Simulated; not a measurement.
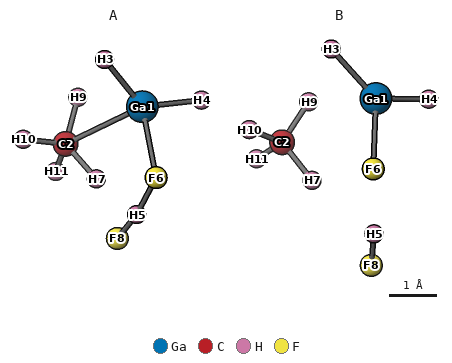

Two geometries of CH7F2Ga (started from a transition state, displaced along its imaginary mode), drawn at one scale. One is the start of a relaxation, the other its converged end. A ball-and-stick model, seen from a free direction.

The calculation used RKS PBE0-D4/def2-TZVP. Set-up: force threshold 0.005 eV/Å; at most 200 steps.

Which geometry has the lower energy?

Structure B is the relaxed one. The largest move after the best rigid fit is that of F8, 0.87 Å. Largest moves by element: F 0.87 Å, H 0.63 Å, Ga 0.35 Å, C 0.28 Å. Some distances before and after: Ga1–H7 2.053 → 2.667 Å, Ga1–C2 2.271 → 2.853 Å, Ga1–H5 2.360 → 2.925 Å, H5–F6 1.148 → 1.606 Å. Bonds break, among them: H5–F6 (1.15 → 1.61 Å). Among the angles between lasting bonds that change: H7–C2–H9 128.8° → 112.3°, H7–C2–H11 93.9° → 107.1°, H4–Ga1–F6 105.9° → 112.1°. After 24 accepted moves (27 points after the start) the energy has fallen by 1.001 eV. The largest force component goes from 2.9 to 0.0047 eV/Å. The line search rejected the trial steps at points 20, 23, 26 of the run, counted from 0. The forces were under the threshold at step 21 (counted from 0), but the run went on from there.

Run time: the PBE0-D4/def2-TZVP run behind this (11 atoms in its input) took 39 s of wall time on 8 threads of Arm Neoverse V2. Launch command: `dft run in.yaml --threads 8 --pin off --events-out ev --progress --plain --max-ram 19148MiB`. The host was shared, and the program was a development build.
